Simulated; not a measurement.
Molecular dynamics of CH4OZn (part 1 of 5)

- system: CH4OZn
- method: RHF/def2-SVP

It belongs to a series of runs on one base structure; here: dynamics from the last frame of an earlier run.

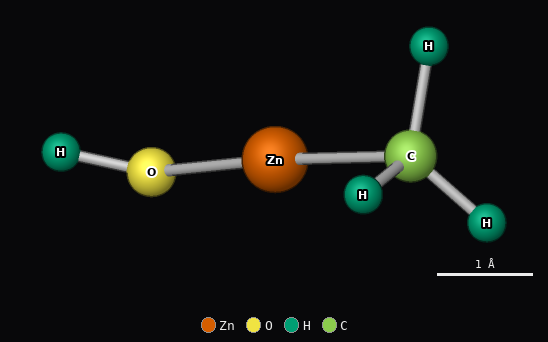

**Figure 1.** The input geometry (ball-and-stick view, seen at a tilt). Sticks mark near contacts. Bond lengths as drawn: C–H 1.06 to 1.18 Å, C–Zn 1.97 Å, H–O 0.98 Å and O–Zn 1.86 Å.

Input
```yaml
crystal:
  periodic: [false, false, false]
  atoms:
    - { symbol: Zn, position_ang: [-0.074542, -0.009267, -0.036615] }
    - { symbol: O, position_ang: [-0.142435, -0.083276, 1.824123] }
    - { symbol: H, position_ang: [0.367572, 0.318648, 2.553776] }
    - { symbol: C, position_ang: [-0.042629, -0.050219, -2.002848] }
    - { symbol: H, position_ang: [0.989605, -0.17861, -2.190909] }
    - { symbol: H, position_ang: [-0.393045, -0.910711, -2.528212] }
    - { symbol: H, position_ang: [-0.42667, 1.031223, -2.256122] }
basis:
  gaussian: { orbitals: def2-SVP }
hamiltonian:
  xc: hf
md:
  timestep: 0.5
  n_steps: 250
  ensemble: nve
  temperature: 1500.0
  initial_velocities: maxwell_boltzmann
  seed: 671872
```

Machine: 1 thread of Arm Neoverse V2, 24 GiB of memory available, shared host.

Launched with:
```bash
dft run input.yaml --threads 1 --pin off --max-ram 2048MiB --backend cpu --events-out ev --progress --plain --runs-dir out
```

The program's output
```
Engine: dft, aarch64-unknown-linux-gnu
Functional definition: HF
  exchange = exact_x
  correlation = 0
838 factors; integrals over basis functions are off by at most 4.4e-4 eV
mean field evaluation 1: about -51493.8818 eV, gradient 4.3e1 eV
mean field evaluation 2: about -51494.0540 eV, gradient 4.3e1 eV
mean field evaluation 4: about -51497.7683 eV, gradient 2.9e0 eV
mean field evaluation 8: about -51497.8090 eV, gradient 7.7e-2 eV
mean field -51497.80901161 eV, -1892.5095747078 hartree, gradient 4.2e-5 eV, S^2 0.000000; 0 other end points of the search recorded, 0 dependent functions left out
the calculation of the forces begins
reference -51497.80901161 eV, -1892.5095747078 hartree; 24, 24 occupied and 55, 55 virtual orbitals, 838 factors
md step     0: t =     0.00 fs  T =  1500.0 K  F+E_penalty+E_count = -51497.80901161 eV  E_kin = 0.969450 eV  conserved = -51496.83956161 eV  (38 SCF iters)
these checks for a lower state are left out or cut short: starts, cluster_reference, orbital_swaps, neighbouring_geometries, increment
838 factors; integrals over basis functions are off by at most 4.4e-4 eV
mean field evaluation 16: about -51497.8023 eV, gradient 2.5e-3 eV
mean field -51497.80236383 eV, -1892.5093304065 hartree, gradient 8.4e-6 eV, S^2 0.000000; 0 other end points of the search recorded, 0 dependent functions left out
the calculation of the forces begins
reference -51497.80236383 eV, -1892.5093304065 hartree; 24, 24 occupied and 55, 55 virtual orbitals, 838 factors
md step     1: t =     0.50 fs  T =  1491.7 K  F+E_penalty+E_count = -51497.80236383 eV  E_kin = 0.964090 eV  conserved = -51496.83827371 eV  (38 SCF iters)
[... from here on the SCF iterations and repeated set-up lines of each step are left out, up to the last step ...]
md step     2: t =     1.00 fs  T =  1526.9 K  F+E_penalty+E_count = -51497.82429620 eV  E_kin = 0.986856 eV  conserved = -51496.83744040 eV  (37 SCF iters)
md step     3: t =     1.50 fs  T =  1624.0 K  F+E_penalty+E_count = -51497.88737390 eV  E_kin = 1.049601 eV  conserved = -51496.83777258 eV  (38 SCF iters)
md step     4: t =     2.00 fs  T =  1774.2 K  F+E_penalty+E_count = -51497.98603114 eV  E_kin = 1.146660 eV  conserved = -51496.83937091 eV  (38 SCF iters)
md step     5: t =     2.50 fs  T =  1940.4 K  F+E_penalty+E_count = -51498.09553566 eV  E_kin = 1.254093 eV  conserved = -51496.84144299 eV  (38 SCF iters)
md step     6: t =     3.00 fs  T =  2074.6 K  F+E_penalty+E_count = -51498.18374681 eV  E_kin = 1.340846 eV  conserved = -51496.84290089 eV  (37 SCF iters)
md step     7: t =     3.50 fs  T =  2141.3 K  F+E_penalty+E_count = -51498.22714333 eV  E_kin = 1.383928 eV  conserved = -51496.84321564 eV  (36 SCF iters)
md step     8: t =     4.00 fs  T =  2129.7 K  F+E_penalty+E_count = -51498.21902072 eV  E_kin = 1.376405 eV  conserved = -51496.84261607 eV  (37 SCF iters)
md step     9: t =     4.50 fs  T =  2050.4 K  F+E_penalty+E_count = -51498.16676613 eV  E_kin = 1.325161 eV  conserved = -51496.84160556 eV  (36 SCF iters)
md step    10: t =     5.00 fs  T =  1925.1 K  F+E_penalty+E_count = -51498.08470959 eV  E_kin = 1.244174 eV  conserved = -51496.84053562 eV  (36 SCF iters)
md step    11: t =     5.50 fs  T =  1778.0 K  F+E_penalty+E_count = -51497.98871864 eV  E_kin = 1.149112 eV  conserved = -51496.83960656 eV  (37 SCF iters)
md step    12: t =     6.00 fs  T =  1630.9 K  F+E_penalty+E_count = -51497.89299781 eV  E_kin = 1.054042 eV  conserved = -51496.83895622 eV  (36 SCF iters)
md step    13: t =     6.50 fs  T =  1499.8 K  F+E_penalty+E_count = -51497.80792764 eV  E_kin = 0.969315 eV  conserved = -51496.83861286 eV  (38 SCF iters)
md step    14: t =     7.00 fs  T =  1393.9 K  F+E_penalty+E_count = -51497.73937378 eV  E_kin = 0.900874 eV  conserved = -51496.83849962 eV  (38 SCF iters)
md step    15: t =     7.50 fs  T =  1316.5 K  F+E_penalty+E_count = -51497.68942471 eV  E_kin = 0.850865 eV  conserved = -51496.83855936 eV  (38 SCF iters)
md step    16: t =     8.00 fs  T =  1266.0 K  F+E_penalty+E_count = -51497.65702100 eV  E_kin = 0.818193 eV  conserved = -51496.83882810 eV  (37 SCF iters)
md step    17: t =     8.50 fs  T =  1234.9 K  F+E_penalty+E_count = -51497.63751098 eV  E_kin = 0.798143 eV  conserved = -51496.83936809 eV  (38 SCF iters)
md step    18: t =     9.00 fs  T =  1209.8 K  F+E_penalty+E_count = -51497.62205247 eV  E_kin = 0.781925 eV  conserved = -51496.84012770 eV  (38 SCF iters)
md step    19: t =     9.50 fs  T =  1172.8 K  F+E_penalty+E_count = -51497.59883329 eV  E_kin = 0.757999 eV  conserved = -51496.84083415 eV  (38 SCF iters)
md step    20: t =    10.00 fs  T =  1108.7 K  F+E_penalty+E_count = -51497.55755631 eV  E_kin = 0.716537 eV  conserved = -51496.84101918 eV  (59 SCF iters)
md step    21: t =    10.50 fs  T =  1015.4 K  F+E_penalty+E_count = -51497.49654308 eV  E_kin = 0.656274 eV  conserved = -51496.84026918 eV  (38 SCF iters)
md step    22: t =    11.00 fs  T =   912.6 K  F+E_penalty+E_count = -51497.42846834 eV  E_kin = 0.589802 eV  conserved = -51496.83866591 eV  (38 SCF iters)
md step    23: t =    11.50 fs  T =   837.6 K  F+E_penalty+E_count = -51497.37835499 eV  E_kin = 0.541311 eV  conserved = -51496.83704438 eV  (38 SCF iters)
md step    24: t =    12.00 fs  T =   826.5 K  F+E_penalty+E_count = -51497.37070306 eV  E_kin = 0.534141 eV  conserved = -51496.83656172 eV  (38 SCF iters)
md step    25: t =    12.50 fs  T =   889.4 K  F+E_penalty+E_count = -51497.41253830 eV  E_kin = 0.574807 eV  conserved = -51496.83773164 eV  (38 SCF iters)
md step    26: t =    13.00 fs  T =   999.9 K  F+E_penalty+E_count = -51497.48613237 eV  E_kin = 0.646204 eV  conserved = -51496.83992857 eV  (38 SCF iters)
md step    27: t =    13.50 fs  T =  1108.4 K  F+E_penalty+E_count = -51497.55825314 eV  E_kin = 0.716328 eV  conserved = -51496.84192541 eV  (37 SCF iters)
md step    28: t =    14.00 fs  T =  1169.1 K  F+E_penalty+E_count = -51497.59837049 eV  E_kin = 0.755576 eV  conserved = -51496.84279471 eV  (37 SCF iters)
md step    29: t =    14.50 fs  T =  1161.2 K  F+E_penalty+E_count = -51497.59280900 eV  E_kin = 0.750481 eV  conserved = -51496.84232760 eV  (38 SCF iters)
md step    30: t =    15.00 fs  T =  1094.4 K  F+E_penalty+E_count = -51497.54824583 eV  E_kin = 0.707320 eV  conserved = -51496.84092574 eV  (38 SCF iters)
md step    31: t =    15.50 fs  T =  1000.2 K  F+E_penalty+E_count = -51497.48572944 eV  E_kin = 0.646414 eV  conserved = -51496.83931545 eV  (38 SCF iters)
md step    32: t =    16.00 fs  T =   915.0 K  F+E_penalty+E_count = -51497.42960266 eV  E_kin = 0.591382 eV  conserved = -51496.83822035 eV  (38 SCF iters)
md step    33: t =    16.50 fs  T =   864.2 K  F+E_penalty+E_count = -51497.39653668 eV  E_kin = 0.558520 eV  conserved = -51496.83801619 eV  (38 SCF iters)
md step    34: t =    17.00 fs  T =   853.0 K  F+E_penalty+E_count = -51497.38984839 eV  E_kin = 0.551295 eV  conserved = -51496.83855379 eV  (38 SCF iters)
md step    35: t =    17.50 fs  T =   870.0 K  F+E_penalty+E_count = -51497.40162817 eV  E_kin = 0.562311 eV  conserved = -51496.83931689 eV  (38 SCF iters)
md step    36: t =    18.00 fs  T =   898.3 K  F+E_penalty+E_count = -51497.42034862 eV  E_kin = 0.580545 eV  conserved = -51496.83980397 eV  (37 SCF iters)
md step    37: t =    18.50 fs  T =   926.1 K  F+E_penalty+E_count = -51497.43838165 eV  E_kin = 0.598528 eV  conserved = -51496.83985401 eV  (38 SCF iters)
md step    38: t =    19.00 fs  T =   951.3 K  F+E_penalty+E_count = -51497.45453455 eV  E_kin = 0.614805 eV  conserved = -51496.83972911 eV  (38 SCF iters)
md step    39: t =    19.50 fs  T =   975.6 K  F+E_penalty+E_count = -51497.47039767 eV  E_kin = 0.630541 eV  conserved = -51496.83985640 eV  (38 SCF iters)
md step    40: t =    20.00 fs  T =   996.6 K  F+E_penalty+E_count = -51497.48440841 eV  E_kin = 0.644071 eV  conserved = -51496.84033747 eV  (38 SCF iters)
md step    41: t =    20.50 fs  T =  1005.6 K  F+E_penalty+E_count = -51497.49062847 eV  E_kin = 0.649922 eV  conserved = -51496.84070601 eV  (38 SCF iters)
md step    42: t =    21.00 fs  T =   998.2 K  F+E_penalty+E_count = -51497.48545580 eV  E_kin = 0.645146 eV  conserved = -51496.84031005 eV  (38 SCF iters)
md step    43: t =    21.50 fs  T =   986.6 K  F+E_penalty+E_count = -51497.47665115 eV  E_kin = 0.637619 eV  conserved = -51496.83903208 eV  (38 SCF iters)
md step    44: t =    22.00 fs  T =  1000.7 K  F+E_penalty+E_count = -51497.48438755 eV  E_kin = 0.646737 eV  conserved = -51496.83765101 eV  (37 SCF iters)
md step    45: t =    22.50 fs  T =  1070.8 K  F+E_penalty+E_count = -51497.52943203 eV  E_kin = 0.692066 eV  conserved = -51496.83736581 eV  (38 SCF iters)
md step    46: t =    23.00 fs  T =  1202.3 K  F+E_penalty+E_count = -51497.61577370 eV  E_kin = 0.777053 eV  conserved = -51496.83872108 eV  (38 SCF iters)
md step    47: t =    23.50 fs  T =  1364.7 K  F+E_penalty+E_count = -51497.72301080 eV  E_kin = 0.881996 eV  conserved = -51496.84101455 eV  (37 SCF iters)
md step    48: t =    24.00 fs  T =  1506.8 K  F+E_penalty+E_count = -51497.81671188 eV  E_kin = 0.973839 eV  conserved = -51496.84287283 eV  (38 SCF iters)
md step    49: t =    24.50 fs  T =  1586.5 K  F+E_penalty+E_count = -51497.86868807 eV  E_kin = 1.025378 eV  conserved = -51496.84330973 eV  (38 SCF iters)
md step    50: t =    25.00 fs  T =  1593.1 K  F+E_penalty+E_count = -51497.87190089 eV  E_kin = 1.029606 eV  conserved = -51496.84229532 eV  (37 SCF iters)
md step    51: t =    25.50 fs  T =  1548.2 K  F+E_penalty+E_count = -51497.84122609 eV  E_kin = 1.000601 eV  conserved = -51496.84062531 eV  (37 SCF iters)
md step    52: t =    26.00 fs  T =  1489.2 K  F+E_penalty+E_count = -51497.80178753 eV  E_kin = 0.962496 eV  conserved = -51496.83929126 eV  (36 SCF iters)
md step    53: t =    26.50 fs  T =  1447.4 K  F+E_penalty+E_count = -51497.77421450 eV  E_kin = 0.935441 eV  conserved = -51496.83877368 eV  (36 SCF iters)
md step    54: t =    27.00 fs  T =  1436.0 K  F+E_penalty+E_count = -51497.76702346 eV  E_kin = 0.928118 eV  conserved = -51496.83890508 eV  (38 SCF iters)
md step    55: t =    27.50 fs  T =  1452.8 K  F+E_penalty+E_count = -51497.77830196 eV  E_kin = 0.938966 eV  conserved = -51496.83933627 eV  (38 SCF iters)
md step    56: t =    28.00 fs  T =  1486.5 K  F+E_penalty+E_count = -51497.80061977 eV  E_kin = 0.960752 eV  conserved = -51496.83986773 eV  (38 SCF iters)
md step    57: t =    28.50 fs  T =  1522.6 K  F+E_penalty+E_count = -51497.82443010 eV  E_kin = 0.984059 eV  conserved = -51496.84037156 eV  (37 SCF iters)
md step    58: t =    29.00 fs  T =  1546.9 K  F+E_penalty+E_count = -51497.84047803 eV  E_kin = 0.999756 eV  conserved = -51496.84072235 eV  (37 SCF iters)
md step    59: t =    29.50 fs  T =  1548.9 K  F+E_penalty+E_count = -51497.84196353 eV  E_kin = 1.001080 eV  conserved = -51496.84088349 eV  (37 SCF iters)
md step    60: t =    30.00 fs  T =  1523.2 K  F+E_penalty+E_count = -51497.82535680 eV  E_kin = 0.984442 eV  conserved = -51496.84091484 eV  (37 SCF iters)
md step    61: t =    30.50 fs  T =  1468.2 K  F+E_penalty+E_count = -51497.78976257 eV  E_kin = 0.948917 eV  conserved = -51496.84084536 eV  (37 SCF iters)
md step    62: t =    31.00 fs  T =  1386.4 K  F+E_penalty+E_count = -51497.73658142 eV  E_kin = 0.896006 eV  conserved = -51496.84057559 eV  (38 SCF iters)
md step    63: t =    31.50 fs  T =  1285.6 K  F+E_penalty+E_count = -51497.67082582 eV  E_kin = 0.830876 eV  conserved = -51496.83995002 eV  (39 SCF iters)
md step    64: t =    32.00 fs  T =  1182.2 K  F+E_penalty+E_count = -51497.60301982 eV  E_kin = 0.764033 eV  conserved = -51496.83898728 eV  (39 SCF iters)
md step    65: t =    32.50 fs  T =  1099.0 K  F+E_penalty+E_count = -51497.54838047 eV  E_kin = 0.710301 eV  conserved = -51496.83807919 eV  (38 SCF iters)
md step    66: t =    33.00 fs  T =  1056.6 K  F+E_penalty+E_count = -51497.52070592 eV  E_kin = 0.682863 eV  conserved = -51496.83784312 eV  (39 SCF iters)
md step    67: t =    33.50 fs  T =  1059.6 K  F+E_penalty+E_count = -51497.52340945 eV  E_kin = 0.684820 eV  conserved = -51496.83858969 eV  (38 SCF iters)
md step    68: t =    34.00 fs  T =  1091.4 K  F+E_penalty+E_count = -51497.54528539 eV  E_kin = 0.705362 eV  conserved = -51496.83992323 eV  (38 SCF iters)
md step    69: t =    34.50 fs  T =  1122.4 K  F+E_penalty+E_count = -51497.56643029 eV  E_kin = 0.725425 eV  conserved = -51496.84100567 eV  (38 SCF iters)
md step    70: t =    35.00 fs  T =  1128.3 K  F+E_penalty+E_count = -51497.57047582 eV  E_kin = 0.729229 eV  conserved = -51496.84124705 eV  (38 SCF iters)
md step    71: t =    35.50 fs  T =  1102.7 K  F+E_penalty+E_count = -51497.55335300 eV  E_kin = 0.712662 eV  conserved = -51496.84069092 eV  (37 SCF iters)
md step    72: t =    36.00 fs  T =  1056.9 K  F+E_penalty+E_count = -51497.52291401 eV  E_kin = 0.683100 eV  conserved = -51496.83981380 eV  (36 SCF iters)
md step    73: t =    36.50 fs  T =  1010.3 K  F+E_penalty+E_count = -51497.49203600 eV  E_kin = 0.652931 eV  conserved = -51496.83910491 eV  (37 SCF iters)
md step    74: t =    37.00 fs  T =   978.6 K  F+E_penalty+E_count = -51497.47128052 eV  E_kin = 0.632460 eV  conserved = -51496.83882041 eV  (39 SCF iters)
md step    75: t =    37.50 fs  T =   968.7 K  F+E_penalty+E_count = -51497.46497893 eV  E_kin = 0.626051 eV  conserved = -51496.83892767 eV  (37 SCF iters)
md step    76: t =    38.00 fs  T =   978.6 K  F+E_penalty+E_count = -51497.47163782 eV  E_kin = 0.632450 eV  conserved = -51496.83918755 eV  (39 SCF iters)
md step    77: t =    38.50 fs  T =  1002.6 K  F+E_penalty+E_count = -51497.48732715 eV  E_kin = 0.647959 eV  conserved = -51496.83936835 eV  (39 SCF iters)
md step    78: t =    39.00 fs  T =  1036.0 K  F+E_penalty+E_count = -51497.50897046 eV  E_kin = 0.669540 eV  conserved = -51496.83943047 eV  (39 SCF iters)
md step    79: t =    39.50 fs  T =  1076.0 K  F+E_penalty+E_count = -51497.53495100 eV  E_kin = 0.695434 eV  conserved = -51496.83951715 eV  (39 SCF iters)
md step    80: t =    40.00 fs  T =  1119.2 K  F+E_penalty+E_count = -51497.56312622 eV  E_kin = 0.723328 eV  conserved = -51496.83979870 eV  (39 SCF iters)
md step    81: t =    40.50 fs  T =  1157.6 K  F+E_penalty+E_count = -51497.58846575 eV  E_kin = 0.748152 eV  conserved = -51496.84031335 eV  (38 SCF iters)
md step    82: t =    41.00 fs  T =  1178.7 K  F+E_penalty+E_count = -51497.60267694 eV  E_kin = 0.761793 eV  conserved = -51496.84088356 eV  (39 SCF iters)
md step    83: t =    41.50 fs  T =  1169.6 K  F+E_penalty+E_count = -51497.59706008 eV  E_kin = 0.755920 eV  conserved = -51496.84113972 eV  (39 SCF iters)
md step    84: t =    42.00 fs  T =  1125.5 K  F+E_penalty+E_count = -51497.56811946 eV  E_kin = 0.727427 eV  conserved = -51496.84069202 eV  (39 SCF iters)
md step    85: t =    42.50 fs  T =  1057.9 K  F+E_penalty+E_count = -51497.52316437 eV  E_kin = 0.683705 eV  conserved = -51496.83945986 eV  (39 SCF iters)
md step    86: t =    43.00 fs  T =   995.0 K  F+E_penalty+E_count = -51497.48100792 eV  E_kin = 0.643041 eV  conserved = -51496.83796671 eV  (39 SCF iters)
md step    87: t =    43.50 fs  T =   969.5 K  F+E_penalty+E_count = -51497.46380564 eV  E_kin = 0.626609 eV  conserved = -51496.83719701 eV  (39 SCF iters)
md step    88: t =    44.00 fs  T =   997.6 K  F+E_penalty+E_count = -51497.48261583 eV  E_kin = 0.644746 eV  conserved = -51496.83786989 eV  (39 SCF iters)
md step    89: t =    44.50 fs  T =  1063.7 K  F+E_penalty+E_count = -51497.52721703 eV  E_kin = 0.687473 eV  conserved = -51496.83974389 eV  (39 SCF iters)
md step    90: t =    45.00 fs  T =  1126.7 K  F+E_penalty+E_count = -51497.56989961 eV  E_kin = 0.728175 eV  conserved = -51496.84172510 eV  (38 SCF iters)
md step    91: t =    45.50 fs  T =  1143.6 K  F+E_penalty+E_count = -51497.58170736 eV  E_kin = 0.739077 eV  conserved = -51496.84263013 eV  (63 SCF iters)
md step    92: t =    46.00 fs  T =  1095.9 K  F+E_penalty+E_count = -51497.55015948 eV  E_kin = 0.708291 eV  conserved = -51496.84186892 eV  (38 SCF iters)
md step    93: t =    46.50 fs  T =  1003.0 K  F+E_penalty+E_count = -51497.48801990 eV  E_kin = 0.648270 eV  conserved = -51496.83974963 eV  (39 SCF iters)
md step    94: t =    47.00 fs  T =   914.1 K  F+E_penalty+E_count = -51497.42822271 eV  E_kin = 0.590797 eV  conserved = -51496.83742563 eV  (39 SCF iters)
md step    95: t =    47.50 fs  T =   881.9 K  F+E_penalty+E_count = -51497.40623943 eV  E_kin = 0.569956 eV  conserved = -51496.83628346 eV  (39 SCF iters)
md step    96: t =    48.00 fs  T =   932.4 K  F+E_penalty+E_count = -51497.43953003 eV  E_kin = 0.602609 eV  conserved = -51496.83692094 eV  (39 SCF iters)
md step    97: t =    48.50 fs  T =  1052.1 K  F+E_penalty+E_count = -51497.51870895 eV  E_kin = 0.679988 eV  conserved = -51496.83872087 eV  (38 SCF iters)
md step    98: t =    49.00 fs  T =  1200.3 K  F+E_penalty+E_count = -51497.61629219 eV  E_kin = 0.775751 eV  conserved = -51496.84054079 eV  (39 SCF iters)
md step    99: t =    49.50 fs  T =  1333.7 K  F+E_penalty+E_count = -51497.70359901 eV  E_kin = 0.861999 eV  conserved = -51496.84160018 eV  (38 SCF iters)
md step   100: t =    50.00 fs  T =  1425.6 K  F+E_penalty+E_count = -51497.76309609 eV  E_kin = 0.921382 eV  conserved = -51496.84171416 eV  (39 SCF iters)
md step   101: t =    50.50 fs  T =  1471.3 K  F+E_penalty+E_count = -51497.79196922 eV  E_kin = 0.950869 eV  conserved = -51496.84110022 eV  (38 SCF iters)
md step   102: t =    51.00 fs  T =  1483.7 K  F+E_penalty+E_count = -51497.79911156 eV  E_kin = 0.958911 eV  conserved = -51496.84020067 eV  (38 SCF iters)
md step   103: t =    51.50 fs  T =  1483.6 K  F+E_penalty+E_count = -51497.79834250 eV  E_kin = 0.958854 eV  conserved = -51496.83948807 eV  (39 SCF iters)
md step   104: t =    52.00 fs  T =  1488.5 K  F+E_penalty+E_count = -51497.80116706 eV  E_kin = 0.962004 eV  conserved = -51496.83916327 eV  (38 SCF iters)
md step   105: t =    52.50 fs  T =  1507.7 K  F+E_penalty+E_count = -51497.81351315 eV  E_kin = 0.974459 eV  conserved = -51496.83905440 eV  (37 SCF iters)
md step   106: t =    53.00 fs  T =  1545.5 K  F+E_penalty+E_count = -51497.83779087 eV  E_kin = 0.998845 eV  conserved = -51496.83894609 eV  (37 SCF iters)
md step   107: t =    53.50 fs  T =  1604.2 K  F+E_penalty+E_count = -51497.87573501 eV  E_kin = 1.036798 eV  conserved = -51496.83893660 eV  (37 SCF iters)
md step   108: t =    54.00 fs  T =  1683.0 K  F+E_penalty+E_count = -51497.92709007 eV  E_kin = 1.087743 eV  conserved = -51496.83934658 eV  (37 SCF iters)
md step   109: t =    54.50 fs  T =  1771.5 K  F+E_penalty+E_count = -51497.98525546 eV  E_kin = 1.144926 eV  conserved = -51496.84032950 eV  (37 SCF iters)
md step   110: t =    55.00 fs  T =  1846.8 K  F+E_penalty+E_count = -51498.03524222 eV  E_kin = 1.193586 eV  conserved = -51496.84165583 eV  (37 SCF iters)
md step   111: t =    55.50 fs  T =  1878.8 K  F+E_penalty+E_count = -51498.05711713 eV  E_kin = 1.214293 eV  conserved = -51496.84282399 eV  (37 SCF iters)
md step   112: t =    56.00 fs  T =  1841.6 K  F+E_penalty+E_count = -51498.03354769 eV  E_kin = 1.190251 eV  conserved = -51496.84329673 eV  (37 SCF iters)
md step   113: t =    56.50 fs  T =  1725.6 K  F+E_penalty+E_count = -51497.95795974 eV  E_kin = 1.115239 eV  conserved = -51496.84272088 eV  (37 SCF iters)
md step   114: t =    57.00 fs  T =  1545.1 K  F+E_penalty+E_count = -51497.83977115 eV  E_kin = 0.998609 eV  conserved = -51496.84116221 eV  (37 SCF iters)
md step   115: t =    57.50 fs  T =  1336.7 K  F+E_penalty+E_count = -51497.70313731 eV  E_kin = 0.863893 eV  conserved = -51496.83924468 eV  (38 SCF iters)
md step   116: t =    58.00 fs  T =  1144.5 K  F+E_penalty+E_count = -51497.57752778 eV  E_kin = 0.739673 eV  conserved = -51496.83785514 eV  (38 SCF iters)
md step   117: t =    58.50 fs  T =  1001.3 K  F+E_penalty+E_count = -51497.48461979 eV  E_kin = 0.647124 eV  conserved = -51496.83749559 eV  (37 SCF iters)
md step   118: t =    59.00 fs  T =   916.8 K  F+E_penalty+E_count = -51497.43052935 eV  E_kin = 0.592513 eV  conserved = -51496.83801640 eV  (39 SCF iters)
md step   119: t =    59.50 fs  T =   879.4 K  F+E_penalty+E_count = -51497.40734014 eV  E_kin = 0.568374 eV  conserved = -51496.83896583 eV  (38 SCF iters)
md step   120: t =    60.00 fs  T =   866.1 K  F+E_penalty+E_count = -51497.39967985 eV  E_kin = 0.559763 eV  conserved = -51496.83991695 eV  (38 SCF iters)
md step   121: t =    60.50 fs  T =   852.7 K  F+E_penalty+E_count = -51497.39165760 eV  E_kin = 0.551131 eV  conserved = -51496.84052668 eV  (38 SCF iters)
md step   122: t =    61.00 fs  T =   823.1 K  F+E_penalty+E_count = -51497.37261372 eV  E_kin = 0.531999 eV  conserved = -51496.84061451 eV  (37 SCF iters)
```

The run behind this (7 atoms in its input) needed 3.9 min on one thread of Arm Neoverse V2. The machine was shared with other jobs. The program was a development build.
